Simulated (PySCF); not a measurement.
C7H10N2Si

The calculation's input:

```
{"job": {"kind": "nmr", "xc": "PBE0", "basis": "pcSseg-1"}, "charge": 0, "multiplicity": 1}
C      2.296314    -0.525845    -0.921998
C      2.292824    -0.464820     0.394989
C      1.144562    -0.011403     1.249820
N     -0.020986     0.429815     0.511509
Si    -0.258686     2.092726     0.033899
C     -0.794482    -0.553445     0.031672
C     -1.161716    -1.795047    -0.113881
C     -2.025771    -0.757140    -0.812498
C     -3.293443    -0.414668    -0.269334
N     -4.310513    -0.131482     0.178400
H      3.157016    -0.866975    -1.470339
H      1.439367    -0.241579    -1.509268
H      3.164412    -0.763165     0.962454
H      1.480364     0.815380     1.883044
H      0.852488    -0.838900     1.909244
H      0.509577     2.410177    -1.176213
H      0.241414     2.864037     1.169608
H     -1.690003     2.232252    -0.194980
H     -1.056806    -2.837543     0.035955
H     -1.971080    -0.631696    -1.895120
```

Run with:

```sh
OMP_NUM_THREADS=1 python probes_run.py task.json out
```

Geometry: GFN2-xTB.

All numbers below come from PBE0/pcSseg-1, SCF density, gas phase, non-relativistic in PySCF.

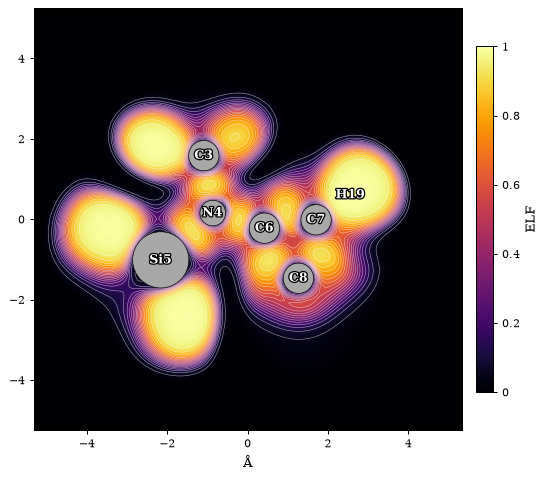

Figure 1. ELF on the plane of atoms C6, C7 and C8. Grey discs cover the atomic cores.

Describe what can be read from this map.

- The section cuts through C, N, Si and H sites.
- C–C (1.30 Å): the ELF peaks at about 0.85 between the atoms; a multiple bond.
- Si–N (1.75 Å): the ELF peaks at about 0.95 between the atoms (a shared but strongly polarised pair).
- C–H (1.06 Å): the ELF climbs to about 1 towards the hydrogen, as it does in any bond to H (an ordinary covalent bond to hydrogen).
- C–C (1.51 Å): the ELF peaks at about 0.80 between the atoms; localised, covalent bonding.

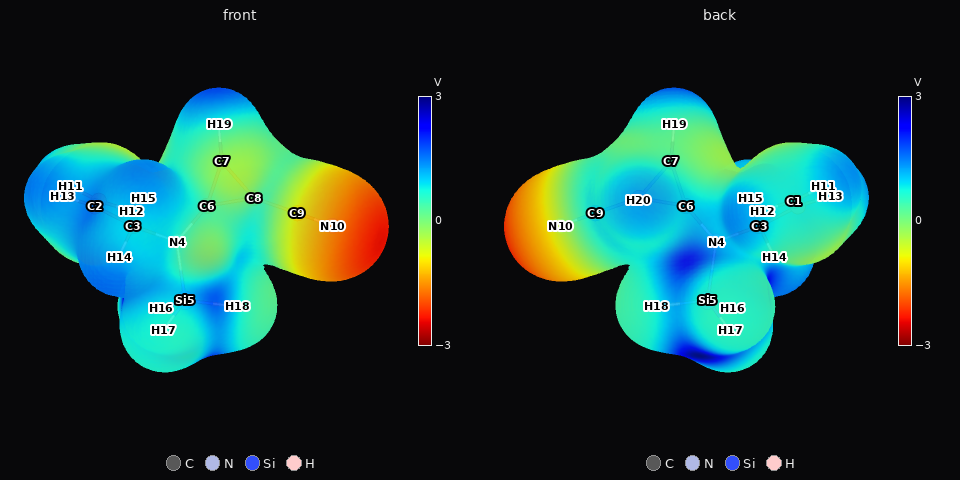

Figure 2. The electrostatic potential painted on the density surface at 0.004 e/bohr³, seen from the front and from behind; red is negative and blue positive.

Where is the surface potential most negative and most positive?

The most negative region (about −2.3 V) lies over N10, the most positive (about +2.6 V) over Si5. N10 is a likely acceptor of a hydrogen bond.

Cost: the PBE0/pcSseg-1 NMR shielding run behind this (20 atoms in its input) took 66 s (wall time) on one thread of Arm Neoverse V1, with a peak memory of 1 GiB. The host was shared, so the time is rough.
